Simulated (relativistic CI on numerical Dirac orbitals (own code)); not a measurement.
# Run report: Ni²⁺, relativistic CI calculation

Ni²⁺. Computed at this level: Dirac-Coulomb-Breit CI, KLI orbitals optimised for each configuration, model QED (radiative potential, 1s self-energy scaled to tabulated hydrogen-like ionisation energies), valence Slater integrals scaled by 0.8, one configuration in a parametric crystal field (relativistic CI on numerical Dirac orbitals, in-house).

**Input file**
```
atom Ni  Z=28  charge=2  electrons=26
nucleus A=58  rms_radius_fm=3.7757
hamiltonian dirac-coulomb  breit=on  qed=on  c_scale=1
orbitals kli  potential=per-configuration
slater_scale 0.8
correlation none
mixing on
configurations
  [Ar] 3d8
end
crystal_field D3d 10Dq=17600 Dsigma=450 Dtau=-270
```

The program writes its results to a structured record and prints no log; tables and figures of this report are taken from that record.

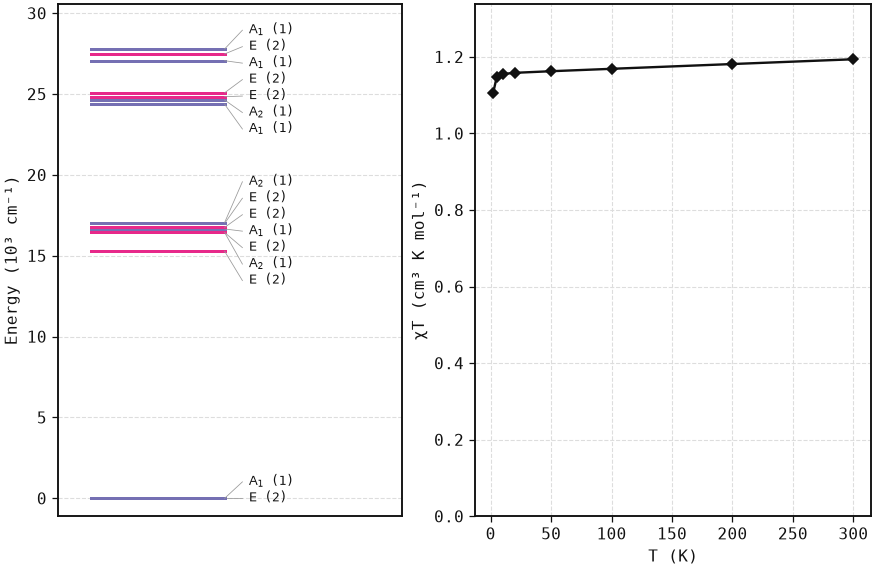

Ni²⁺ (3d⁸) in a field of D3d symmetry with 10Dq = 17,600, Dσ = 450, Dτ = −270 cm⁻¹. Labels give the double-group representation and, in brackets, the degeneracy; the lowest 16 of 30 levels are drawn. One open-shell configuration in a parametric field without covalency; powder susceptibility by Van Vleck's formula. The ground level is E, a doublet, with total spin S = 1.00 (from expectation values). The next level lies at 1.4 cm⁻¹ (A₁). The field lowers the ground state by 19,100 cm⁻¹ against the free ion. χT is 1.11 cm³ K mol⁻¹ at 2 K, 1.16 at 50 K and 1.19 at 300 K, an effective moment of 3.09 μB at room temperature.

**Results in brief**

```
       quantity                      value
        outcome                  converged
levels computed                         30
       hardware  1 CPU thread, shared host
```

**Remarks**

Limits: the configuration is the one typed, which at low charge need not be the free ion's ground configuration.
